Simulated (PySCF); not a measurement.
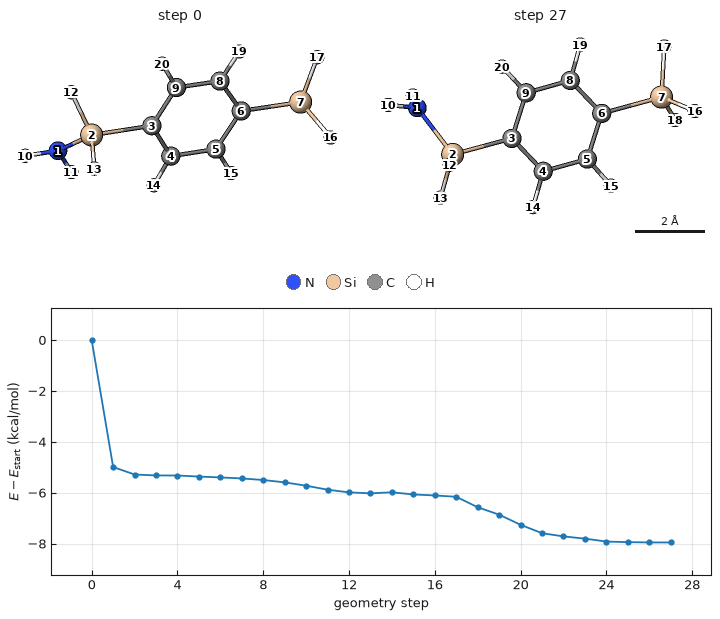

First and last geometry of a relaxation of C₆H₁₁NSi₂, with the history of the run. A ball-and-stick model, seen from a free direction.

The start comes from GFN2-xTB. Its atoms were then displaced at random by about 0.01 Å.

These are results of PBE0-D3(BJ)/def2-SVP geometry optimisation, gas phase in PySCF, not measurements. 

What do the curves and the structures tell?

It converged. The largest moves after the best rigid fit, 2.37 Å, are those of H11 and H13. Largest moves by element: H 2.37 Å, N 1.49 Å, C 0.66 Å, Si 0.65 Å. Among the contacts that change: C4–H14 1.048 → 1.095 Å, Si7–H16 1.460 → 1.496 Å, C3–C4 1.369 → 1.403 Å, C8–C9 1.362 → 1.394 Å. Bond angles that change, for instance: C3–C4–H14 123.5° → 119.9°, H10–N1–H11 113.3° → 110.7°, H12–Si2–H13 109.7° → 107.1°. Among other motions, torsion angles change about Si2–C3 by about 110°, N1–Si2 by about 20°. After 27 geometry steps the energy has fallen by 7.95 kcal/mol.

The PBE0-D3(BJ)/def2-SVP geometry optimisation behind this (20 atoms in its input) took 5.1 min of wall time on one thread of AMD EPYC 9R45, with a peak memory of 0.86 GiB. The host was shared, so the time is rough.
